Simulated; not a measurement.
System: Cs$_{2}$H$_{4}$Pb.

The calculation's input:

```
crystal:
  lattice:
    - [-2.0390650856, 1.7433844289, 9.9392121314]
    - [1.9840289431, -1.6906840063, 9.9190485101]
    - [2.0043883306, 1.6500848767, -9.9301403632]
  atoms:
    - { symbol: Cs, position: [0.1652672193, 0.1653334024, -0.0175366353] }
    - { symbol: Cs, position: [0.8309361621, 0.8189344473, 0.0002202055] }
    - { symbol: H, position: [0.353501408, 0.367379654, 0.0046124786] }
    - { symbol: H, position: [0.6394665503, 0.6486387009, 0.0033670473] }
    - { symbol: H, position: [0.4312120206, 0.9438270307, 0.4891573235] }
    - { symbol: H, position: [0.5623515624, 0.0526203115, 0.5022768638] }
    - { symbol: Pb, position: [-0.0089495493, 0.4986612383, 0.4900082828] }
kpoints:
  mp_grid: { grid: [6, 6, 6] }
hamiltonian:
  xc: pbesol
scf:
  occupations: { method: fermi_dirac, width: 0.05 }
relax:
  f_tol: 0.01
  cell: {}
  max_steps: 120
output:
  write_density: true
  write_potential: true
  elf: true
  volumetric_format: npy
```

Run with:

```sh
dft run input.yaml --threads 4 --pin off --max-ram 4608MiB --backend cpu --events-out ev --progress --plain --runs-dir out
```

Below, planes, directions and counts refer to the conventional cell (a = 4.67 Å, b = 4.95 Å, c = 8.49 Å, α = 106.51°, β = 104.41°, γ = 90.73°).

The fields are those of the run's last geometry, not of the input's.

Space group P1; a cell that goes back to a database of computed crystals (as listed there, or changed since), not necessarily the ambient phase; started from the Mn2B4Mo-71 prototype, which need not be the ambient phase; changed on purpose from its base cell (shaken).

Computed with DFT, PBEsol, plane waves, PAW.

> Predict the valence pseudo-density and electron localisation function between the atoms.

Pb–H (1.94 Å): ρ at the midpoint is about 0.8 e/Å³; the ELF climbs to about 1 towards the hydrogen.

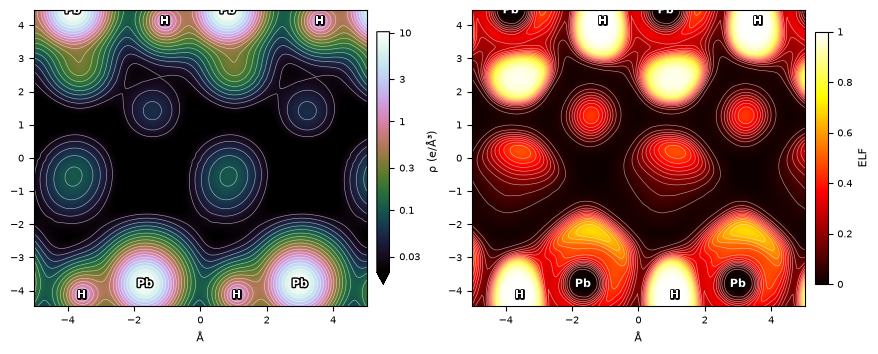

Computed valence pseudo-density and electron localisation function on the (011̄) plane of the conventional cell, in this order. 

In a PAW calculation such maps are meaningful between the atoms, not at the nuclei.

Run time: the PBEsol relaxation behind this (7 atoms in its input) took 11 min of wall time on 4 threads of Arm Neoverse V2, with a peak memory of 0.82 GiB. The host was shared, and the program was a development build.
